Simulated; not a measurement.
**Au(100) / 1 layer Pd(100) / Au(100): conductance against the energy step**

Aim: how far does the energy step move the conductance of Au(100) / 1 layer Pd(100) / Au(100), and what does each rung cost?

Method: plane-wave DFT, PBE, PAW files; ballistic transport by layer matching (Landauer), zero bias.

## 1. The structure

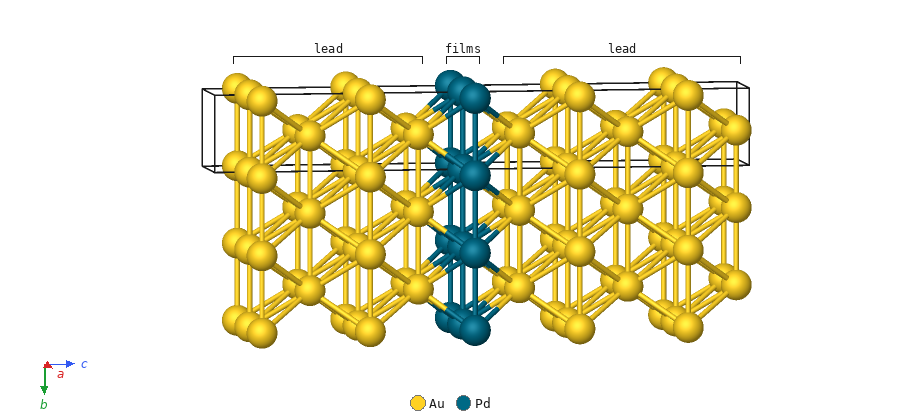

The cell as given, from the side, with the c axis across the page (gold yellow, palladium blue). 2×3×1 cells are drawn. Some periodic images of atoms are drawn too.

The cell holds 10 atoms: 9 Au and 1 Pd. Cell: a = 2.884 Å, b = 2.884 Å, c = 20.121 Å, α = 90.0°, β = 90.0°, γ = 90.0°. It derives from Au and Pd. Regions: lead, 9 atoms (9 Au); films, 1 atom (1 Pd). The structure is stacked along c, and the current runs across the ab planes.

## 2. Rung 1

This rung of a ladder sets the energy step to 0.038 eV. Energies from -0.27 to 0.27 eV in steps of 0.038 eV cover the slope of the Fermi function at 300 K, so the program can form a conductance.

input.yaml reads:

```yaml
crystal:
  lattice:
    - [2.8837582304, 0.0, 0.0]
    - [0.0, 2.8837582304, 0.0]
    - [0.0, 0.0, 20.1214358085]
  atoms:
    - { symbol: Au, position: [0.0, 0.0, 0.0506704646] }
    - { symbol: Au, position: [0.5, 0.5, 0.1520113937] }
    - { symbol: Au, position: [0.0, 0.0, 0.2533523228] }
    - { symbol: Au, position: [0.5, 0.5, 0.3546932519] }
    - { symbol: Pd, position: [0.0, 0.0, 0.4493295354] }
    - { symbol: Au, position: [0.5, 0.5, 0.543965819] }
    - { symbol: Au, position: [0.0, 0.0, 0.6453067481] }
    - { symbol: Au, position: [0.5, 0.5, 0.7466476772] }
    - { symbol: Au, position: [0.0, 0.0, 0.8479886063] }
    - { symbol: Au, position: [0.5, 0.5, 0.9493295354] }
kpoints:
  mp_grid: { grid: [11, 11, 2] }
hamiltonian:
  xc: pbe
scf:
  occupations: { method: fermi_dirac, width: 0.1 }
output:
  transmission:
    leads: [[0, 1]]
    kmesh: [16, 16]
    e_range: [-0.27, 0.27]
    de: 0.038
```

Command:

```sh
$ dft run input.yaml --threads 4 --pin off --max-ram 8192MiB --backend cpu --events-out ev --progress --plain --runs-dir out
```

Numbers of over 12 decimals in the logs are rounded to 6 here.

Output:

```text
Engine: dft, aarch64-unknown-linux-gnu
Pseudopotentials: kind: paw
Pseudopotential: Au, paw, valence charge 19, recommended cutoff 420 eV (normal), Au.paw
Pseudopotential: Pd, paw, valence charge 18, recommended cutoff 420 eV (normal), Pd.paw
Functional definition: PBE
  parameter kappa = 0.804
  parameter beta = 0.066725
  exchange = pbe_x(kappa = kappa, mu = beta*pi^2/3)
  correlation = pbe_c(beta = beta)
Crystal: 10 atoms, lattice volume = 167.331 Å³
Basis set: ecut = 420 eV, 3255 PW (Γ)
Bands: 114, of which v1, the nominal top of the filled ones, is band 95 counted from 1 (94 counted from 0)
Symmetry: 16 space group operations
Space group: P4/mmm (ITA 123), of the structure as read, at distance tolerance 5.5e-5 Å
k-points: 42 of 242
Non-local potential: Au, projectors of the file, l = 0: 3, l = 1: 2, l = 2: 2, l = 3: 1
Non-local potential: Pd, projectors of the file, l = 0: 2, l = 1: 2, l = 2: 2, l = 3: 1
PAW form: soft (Blöchl's): semilocal exchange-correlation on the pseudo side does not see the compensation charge
PAW one-centre angular grid: Au, 590 points (default); XC on 64 Gauss nodes
PAW one-centre angular grid: Pd, 590 points (default); XC on 64 Gauss nodes
Initial density: superposition of atomic densities (neutral atoms: chi_scale 0, normalization atom), corrected by the library's trained network
Initial wavefunctions: pseudopotential atomic-orbital guess
Functional: x = pbe(κ = 0.804, μ = 0.219515), c = pbe(β = 0.066725)
SCF iter   1: F=—  HF=-125316.869100 eV  |F-HF|=—  |Δ(HF+E_count)|=         —  Δρ=5.68e-3  dr2=9.47e-1  ethr=1.77e-3  ⟨swp⟩=5.1  Hψ=15093  notcnv=0  defer=261
preconditioner: auto → Kerker (q_TF=auto, 2.784 Å⁻¹)  [metal: Δε(μ)=0.014 eV  Ē_g=10.693 eV  σ=0.100 eV  W_gap=0.04  n_scr=60 (ndim 8)  ℏωp=30.0 eV  f_vac=0.000  D(μ)=2.64/eV (n_scr^D=10)]
SCF iter   2: F=—  HF=-125316.864955 eV  |F-HF|=—  |Δ(HF+E_count)|=   4.14e-3  Δρ=3.05e-3  dr2=5.15e-1  ethr=5.01e-4  ⟨swp⟩=1.1  Hψ=5555  notcnv=0  defer=279
SCF iter   3: F=—  HF=-125316.853733 eV  |F-HF|=—  |Δ(HF+E_count)|=   1.12e-2  Δρ=8.00e-4  dr2=6.43e-2  ethr=2.72e-4  ⟨swp⟩=1.0  Hψ=4386  notcnv=0  defer=279
SCF iter   4: F=—  HF=-125316.851805 eV  |F-HF|=—  |Δ(HF+E_count)|=   1.93e-3  Δρ=4.07e-4  dr2=3.65e-3  ethr=3.40e-5  ⟨swp⟩=1.0  Hψ=4386  notcnv=0  defer=279
SCF iter   5: F=—  HF=-125316.851703 eV  |F-HF|=—  |Δ(HF+E_count)|=   1.02e-4  Δρ=1.39e-4  dr2=6.17e-4  ethr=1.93e-6  ⟨swp⟩=1.0  Hψ=4510  notcnv=0  defer=279
SCF iter   6: F=—  HF=-125316.851672 eV  |F-HF|=—  |Δ(HF+E_count)|=   3.07e-5  Δρ=7.17e-5  dr2=7.68e-5  ethr=3.26e-7  ⟨swp⟩=1.0  Hψ=4387  notcnv=0  defer=279
SCF iter   7: F=—  HF=-125316.851666 eV  |F-HF|=—  |Δ(HF+E_count)|=   6.41e-6  Δρ=3.74e-5  dr2=1.35e-5  ethr=4.06e-8  ⟨swp⟩=1.3  Hψ=4606  notcnv=0  defer=287
SCF iter   8: F=—  HF=-125316.851665 eV  |F-HF|=—  |Δ(HF+E_count)|=   5.58e-7  Δρ=9.61e-6  dr2=1.62e-6  ethr=7.14e-9  ⟨swp⟩=1.1  Hψ=4455  notcnv=0  defer=287
SCF iter   9: F=—  HF=-125316.851665 eV  |F-HF|=—  |Δ(HF+E_count)|=   7.11e-8  Δρ=5.27e-6  dr2=2.22e-7  ethr=8.58e-10  ⟨swp⟩=1.1  Hψ=4394  notcnv=0  defer=287
SCF iter  10: F=-125316.851665 eV  HF=-125316.851665 eV  |F-HF|=1.60e-8  |Δ(HF+E_count)|=   1.26e-8  Δρ=1.35e-6  dr2=1.74e-8  ethr=5.29e-11  ⟨swp⟩=9.2  Hψ=15909  notcnv=0
SCF 1 converged in 10 iterations: F = -125316.851665 eV  dr2 = 1.74e-8
  greatest PAW one-centre occupation: 1.000 electrons in one spin orbital (limit 2), on the Au atom at site 5 (counted from 0), in its partial waves of l = 0
transmission: 123 of 1215 steps passed
transmission: 243 of 1215 steps passed
[...]
transmission: 1215 of 1215 steps passed
SCF converged after 10 iterations
Free energy (F): -125316.851665 eV
Harris-Foulkes:  -125316.851665 eV  (|F-HF|=1.60e-8)
Internal energy: -125316.753201 eV  (E = F + TS)
E sigma→0 (E₀):  -125316.802433 eV
Entropy (-TS):   -0.098464 eV (-9.846 meV/atom)
Fermi energy:    20.663866 eV
--- Per-component energies (eV) ---
  E_band       = -1972.240492
  E_kinetic    = 5962.635808
  E_local      = -17081.555204  (includes V_loc(G=0)·N_el)
  E_nonlocal   = 885.615460
  E_hartree    = 7268.586686
  E_xc         = -2223.572301
  E_vxc        = -2692.697645  (∫ρ·V_xc dr)
  E_paw        = -91111.057430  (= ΣΔE_a)
  E_vpaw       = -3583.423018  (= ΣTr[D̂ρ^β])
  E_aug_tail   = 0.013615  (compensation charges beyond the density's cutoff)
  E_ewald      = -29017.419834
  E_smearing   = -0.098464  (= −TS)
  E_closure    = 0.000000  (closes the sum)
  Σ components = -125316.851665   (vs F -125316.851665, Δ=0.00e0)
--- Band table (eV; the first three rows and the last of 42) ---
  k-point 0: bands = [... 91 lower, 18.7763, 18.8261, 18.8261, 19.8490, 19.8953, 19.8953, 19.9583, 20.0144, ... 15 higher]
  k-point 1: bands = [... 91 lower, 18.6161, 18.8977, 18.8977, 19.0782, 19.8929, 19.8929, 20.0144, 21.1056, ... 15 higher]
  k-point 2: bands = [... 91 lower, 18.7125, 18.8700, 18.9710, 19.3163, 19.9181, 19.9717, 20.7067, 20.7607, ... 15 higher]
  k-point 41: bands = [... 91 lower, 21.7941, 22.5561, 22.7967, 23.6484, 23.7549, 24.8457, 24.9075, 24.9513, ... 15 higher]
--- Transmission ---
  basis      : 69 plane waves across, 27 finite elements along
  points     : 45, standing for a mesh of 16 x 16
  filling    : by the input's occupations and mesh, since the crystals that have channels conduct as metals do. If one of these is a semiconductor, that mesh has misplaced its level
  energies   : 15 from -0.270000 to 0.262000 eV about the Fermi level, 0.038000 eV apart; the leads are filled to 0.000000 eV, and channels, transmission and decay are at -0.004000 eV
  crystal 0  : Au1, at the sites [0, 1], period 2.0391 Å, over 18.35 Å; its Hamiltonian steps by up to 6.2 meV
    offset         : up to 0.0000 Å between an atom of the period and one for which it stands
    filled         : 24.4 meV over the level at which it is neutral
    channels       : 9.414062e-1 a spin
    conductance    : 8.7598e14 S/m² at 300 K; may be off by some 0.0 % by where its bands' edges are placed, 8.9 % from the k-mesh, 0.3 % from the distance to neutral
    slowest decay  : 0.1268 /Å at (0.5000, 0.2500)
  junction   : crystal 0 to crystal 0, -0.70 to 17.38 Å
    transmission   : 8.218065e-1 a spin
    conductance    : 7.6570e14 S/m² at 300 K (7.1151e14 on every other point, 7.6581e14 on every other energy)
    error estimate : 0.0 % from the energy spacing and 0.0 % from band edges of the leads and from resonances (wavevectors taken as independent; lower de), 6.3 % from the k-mesh, 0.4 % from the steps of its leads' Hamiltonians or their offsets (lay more layers), 0.8 % from the distance to neutral
    resistance     : 1.6448e-4 Ω µm² beyond half of each lead's own
```

Run time: 35 s. Hardware: 4 threads of Arm Neoverse V1, shared host; peak memory 0.94 GiB.

This step gave:

```yaml
free_energy: -125316.8517 eV
energy_at_zero_smearing: -125316.8024 eV
fermi_energy: 20.66 eV
cell_area: 8.316 Å²
step_of_the_lead_s_potential: 6.2 meV
ballistic_conductance_of_the_lead: 8.76e14 S/m²
estimated_errors_of_the_lead_s_conductance: 0, 8.9, 0.3 % (band edges, k-mesh, distance from neutral)
lead_conductance_per_cell: 0.9402 G₀
conductance_of_the_junction: 7.66e14 S/m²
junction_conductance_per_cell: 0.8218 G₀
estimated_errors_of_the_junction_s_conductance: 0, 0, 6.3, 0.4, 0.8 % (energy step, band edges, k-mesh, leads' steps, distance from neutral)
area_resistance_that_the_stack_adds_contact_term_taken_off_spin_by_spin: 0.1645 fΩ m²
```

Per spin. Transmission, zone mean against energy, zero at the Fermi level:

```csv
energy (eV),"transmission, zone mean"
-0.270,0.730
-0.232,0.727
-0.194,0.740
-0.156,0.767
-0.118,0.786
-0.080,0.800
-0.042,0.812
-0.004,0.822
0.034,0.831
0.072,0.839
0.110,0.846
0.148,0.853
0.186,0.859
0.224,0.865
0.262,0.870
```

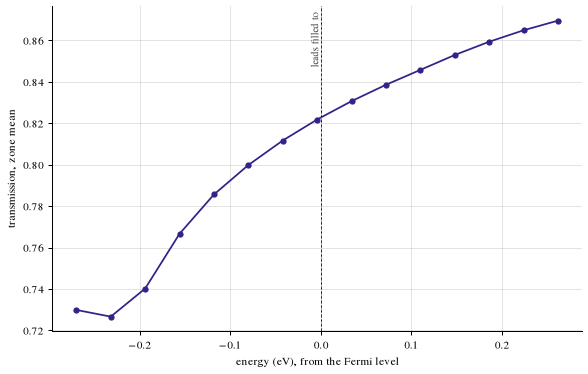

Transmission, zone mean, plotted against energy.

Per spin. Table of open channels, zone mean, lead by energy, zero at the Fermi level:

```csv
energy (eV),"open channels, zone mean, lead"
-0.270,0.863
-0.232,0.863
-0.194,0.895
-0.156,0.910
-0.118,0.910
-0.080,0.910
-0.042,0.941
-0.004,0.941
0.034,0.941
0.072,0.941
0.110,0.973
0.148,0.973
0.186,0.973
0.224,0.973
0.262,0.973
```

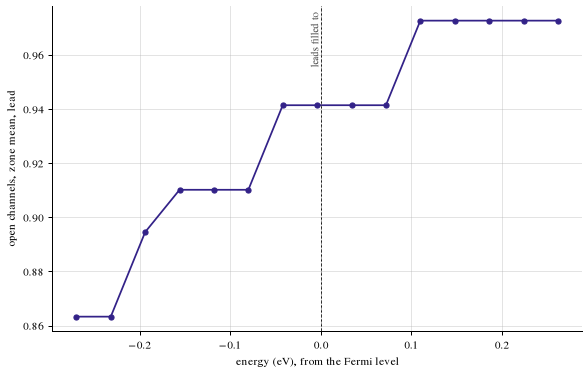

Open channels, zone mean, lead against energy.

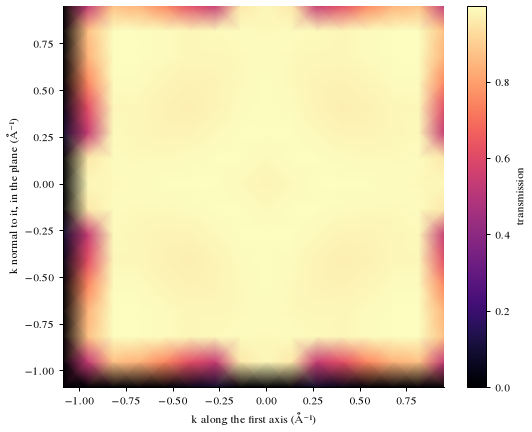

Transmission over k1 and k2. At -0.0040 eV from the Fermi level (the log's summary may quote the solved energy on the other side of it).

The lead's potential steps by 6.2 meV from period to period, small in itself. The program estimates the junction's conductance to 6.3 % from the k-mesh, 0.8 % from the leads' distance from neutral and 0.4 % from their steps.

By hand: 1/G − 1/G_lead = 1/0.7657 − 1/0.8760 = 0.164 fΩ m² with G in 10¹⁵ S/m².

## 3. Rung 2

This rung of a ladder sets the energy step to 0.026 eV.

input.yaml, as its differences from that of step 2:

```diff
@@ -27,2 +27,2 @@
     e_range: [-0.27, 0.27]
-    de: 0.038
+    de: 0.026
```

Output:

```text
[...]
Crystal: 10 atoms, lattice volume = 167.331 Å³
Basis set: ecut = 420 eV, 3255 PW (Γ)
Bands: 114, of which v1, the nominal top of the filled ones, is band 95 counted from 1 (94 counted from 0)
Symmetry: 16 space group operations
[...]
k-points: 42 of 242
[...]
--- Transmission ---
  basis      : 69 plane waves across, 30 finite elements along
  points     : 45, standing for a mesh of 16 x 16
[...]
filled         : 24.4 meV over the level at which it is neutral
    channels       : 9.414062e-1 a spin
[...]
slowest decay  : 0.1303 /Å at (0.5000, 0.2500)
  junction   : crystal 0 to crystal 0, -0.70 to 17.38 Å
    transmission   : 8.202994e-1 a spin
[...]
resistance     : 1.6450e-4 Ω µm² beyond half of each lead's own
[key lines of the parts left out:]
SCF converged after 10 iterations
Free energy (F): -125316.851665 eV
Fermi energy:    20.663866 eV
```

Wall time 40 s (4 threads); peak memory 0.94 GiB; 2.4 min of CPU time.

The conductance of the junction is 7.7e14 S/m², 0.0078 % under the 7.7e14 S/m² of the last finished run, within the error estimates, leads' steps apart, of 6.3 and 6.3 %.

## 4. Rung 3

This rung of a ladder sets the energy step to 0.013 eV.

input.yaml, as its differences from that of step 3:

```diff
@@ -27,2 +27,2 @@
     e_range: [-0.27, 0.27]
-    de: 0.026
+    de: 0.013
```

Output:

```text
[...]
Crystal: 10 atoms, lattice volume = 167.331 Å³
Basis set: ecut = 420 eV, 3255 PW (Γ)
Bands: 114, of which v1, the nominal top of the filled ones, is band 95 counted from 1 (94 counted from 0)
Symmetry: 16 space group operations
[...]
k-points: 42 of 242
[...]
--- Transmission ---
  basis      : 69 plane waves across, 30 finite elements along
  points     : 45, standing for a mesh of 16 x 16
[...]
filled         : 24.4 meV over the level at which it is neutral
    channels       : 9.414062e-1 a spin
[...]
slowest decay  : 0.1227 /Å at (0.5000, 0.2500)
  junction   : crystal 0 to crystal 0, -0.70 to 17.38 Å
    transmission   : 8.235232e-1 a spin
[...]
resistance     : 1.6449e-4 Ω µm² beyond half of each lead's own
[key lines of the parts left out:]
SCF converged after 10 iterations
Free energy (F): -125316.851665 eV
Fermi energy:    20.663866 eV
```

The job ended after 56 s (4 threads; peak memory 0.94 GiB).

Per spin. Transmission, zone mean against energy, zero at the Fermi level:

```csv
energy (eV),"transmission, zone mean"
-0.2440,0.728
-0.2050,0.733
-0.1530,0.768
-0.1010,0.792
-0.0490,0.810
0.0030,0.824
0.0550,0.835
0.0940,0.843
0.1460,0.853
0.1980,0.861
0.2500,0.868
```

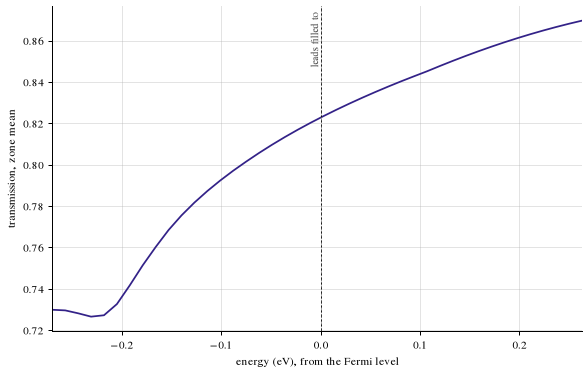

Transmission, zone mean against energy.

The conductance of the junction is 7.7e14 S/m², 0 % under the 7.7e14 S/m² of the last finished run, within the error estimates, leads' steps apart, of 6.3 and 6.3 %.

## 5. Rung 4

This rung of a ladder sets the energy step to 0.0065 eV.

input.yaml, as its differences from that of step 4:

```diff
@@ -27,2 +27,2 @@
     e_range: [-0.27, 0.27]
-    de: 0.013
+    de: 0.0065
```

Output:

```text
[...]
Crystal: 10 atoms, lattice volume = 167.331 Å³
Basis set: ecut = 420 eV, 3255 PW (Γ)
Bands: 114, of which v1, the nominal top of the filled ones, is band 95 counted from 1 (94 counted from 0)
Symmetry: 16 space group operations
[...]
k-points: 42 of 242
[...]
--- Transmission ---
  basis      : 69 plane waves across, 30 finite elements along
  points     : 45, standing for a mesh of 16 x 16
[...]
filled         : 24.4 meV over the level at which it is neutral
    channels       : 9.414062e-1 a spin
[...]
slowest decay  : 0.1227 /Å at (0.5000, 0.2500)
  junction   : crystal 0 to crystal 0, -0.70 to 17.38 Å
    transmission   : 8.235232e-1 a spin
[...]
resistance     : 1.6449e-4 Ω µm² beyond half of each lead's own
[key lines of the parts left out:]
SCF converged after 10 iterations
Free energy (F): -125316.851665 eV
Fermi energy:    20.663866 eV
```

It took 84 s on 4 threads; peak memory 0.94 GiB.

Per spin. The transmission, zone mean by energy, zero at the Fermi level:

```csv
energy (eV),"transmission, zone mean"
-0.2505,0.729
-0.1985,0.737
-0.1530,0.768
-0.1010,0.792
-0.0490,0.810
0.0030,0.824
0.0485,0.834
0.1005,0.844
0.1525,0.854
0.1980,0.861
0.2500,0.868
```

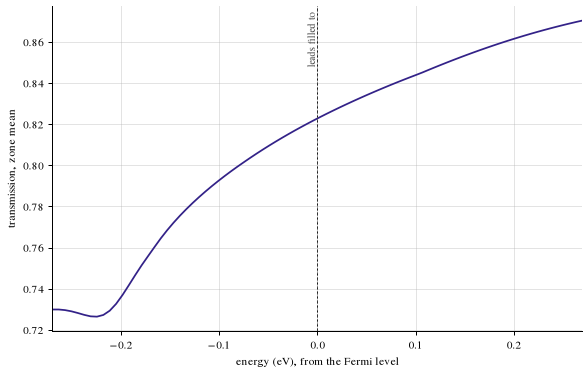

Transmission, zone mean against energy.

The conductance of the junction is 7.7e14 S/m², 0 % under the 7.7e14 S/m² of the last finished run, within the error estimates, leads' steps apart, of 6.3 and 6.3 %.

## 6. Cost and result by level

Times are for 4 threads of Arm Neoverse V1, shared host. The series side by side:

```csv
no.,rung (eV),conductance of the junction (S/m²),"area resistance that the stack adds (contact term taken off, spin by spin) (fΩ m²)",time,memory (GiB)
1,0.0065,7.66e14,0.1645,84 s,0.94
2,0.013,7.66e14,0.1645,56 s,0.94
3,0.026,7.66e14,0.1645,40 s,0.94
4,0.038,7.66e14,0.1645,35 s,0.94
```

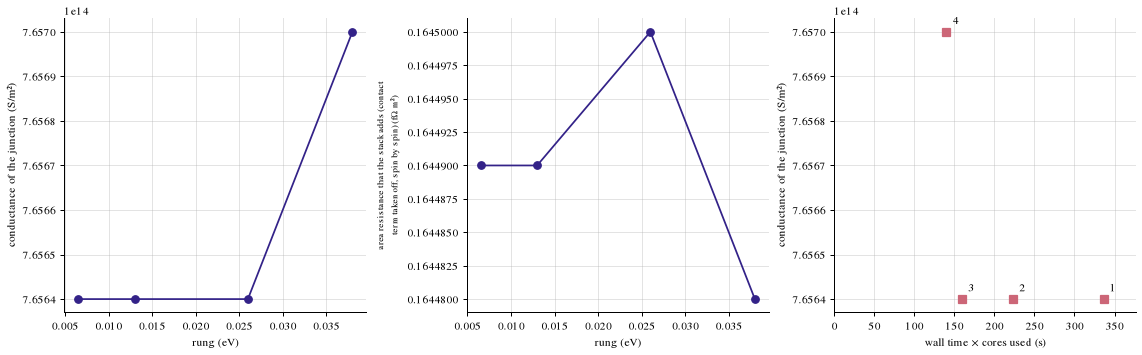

The series as plots; the last panel sets the first result against cost, with the runs numbered as in the table.

The runs together. The transmission, zone mean by energy, zero at the Fermi level:

```csv
energy (eV),0.0065,0.013,0.026,0.038
-0.199,0.737,0.737,0.738,0.739
-0.101,0.792,0.792,0.792,0.792
0.003,0.824,0.824,0.823,0.823
0.101,0.844,0.844,0.844,0.844
0.198,0.861,0.861,0.861,0.861
```

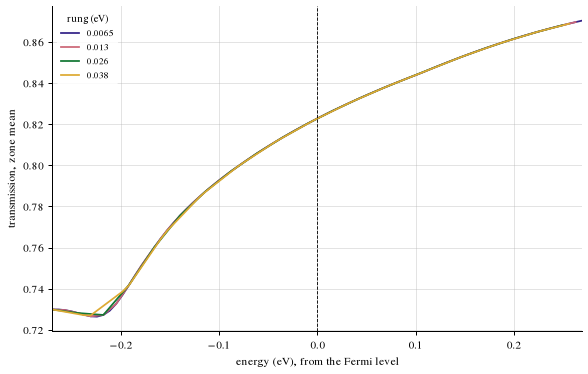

Transmission, zone mean, plotted against energy.

## 7. Outcome

```json
{
 "conductance, energy step 0.038": "0.7657×10¹⁵ S/m²",
 "conductance, energy step 0.026": "0.7656×10¹⁵ S/m²",
 "conductance, energy step 0.013": "0.7656×10¹⁵ S/m²",
 "conductance, energy step 0.0065": "0.7656×10¹⁵ S/m²"
}
```

**Reading.** Over the ladder the conductance spans 0.0078 %. Distance from the last rung (0.0065, 84 s): 0.038: 0.0078 % in 35 s; 0.026: 0 % in 40 s; 0.013: 0 % in 56 s. From 0.038 on, every rung lies within 2 % of the last, at 41 % of its time. The area resistance, a difference of two terms and so more sensitive, spans 0.164 to 0.164 fΩ m² over the rungs at advised settings. The last rung is a reference, not a proven limit, and errors from the settings that all rungs share don't show in this ladder. Spin-orbit coupling is left out, which matters for Au. Pd(100) is stretched by 4.8 % in plane to fit Au(100).

[Logs are printed without paths, hosts, clocks, repeated set-up lines and the standing remarks that a program may print on its own settings, such as how far it seeks lower states.]

[Hosts, paths, dates, database ids (printed as entryN), source tags and the programs' standing remarks are cut or masked in the printed files.]
